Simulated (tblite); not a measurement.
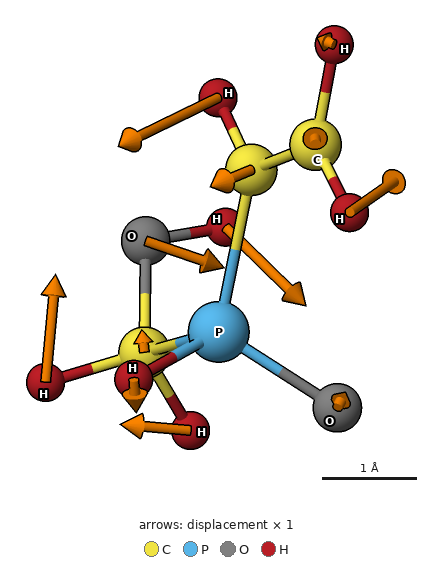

A relaxation of C3H7O2P. The starting structure is drawn; orange arrows show the displacements, at their true length. The two geometries are superimposed by the best rigid fit.

A ball-and-stick model, seen from a free direction.

Theory: GFN2-xTB geometry optimisation, gas phase (tblite 0.8.0). 

Which element moves most?

Hydrogen: up to 1.72 Å, against 0.91 Å for oxygen.

Describe the change and its energy.

After 85 geometry steps the energy has fallen by 0.521 eV. The atom that moves furthest after the best rigid fit is an H atom (1.72 Å). Largest moves by element: H 1.72 Å, O 0.91 Å, C 0.66 Å, P 0.09 Å. Some distances before and after: C–P 1.813 → 1.855 Å, O–P 1.503 → 1.466 Å, C–H 1.106 → 1.078 Å, C–C 1.343 → 1.323 Å. Bond angles that change, for instance: O–P–H 108.2° → 114.8°, C–C–H 116.7° → 123.0°, C–C–H 125.2° → 119.7°. Among other motions, groups turn about C–P by about 65°, C–P by about 55°, C–O by about 35°.

Time and hardware: the GFN2-xTB geometry optimisation behind this (13 atoms in its input) needed 0.33 s (wall time) on one thread of Arm Neoverse V2, with a peak memory of 0.18 GiB. The host was shared with other jobs.
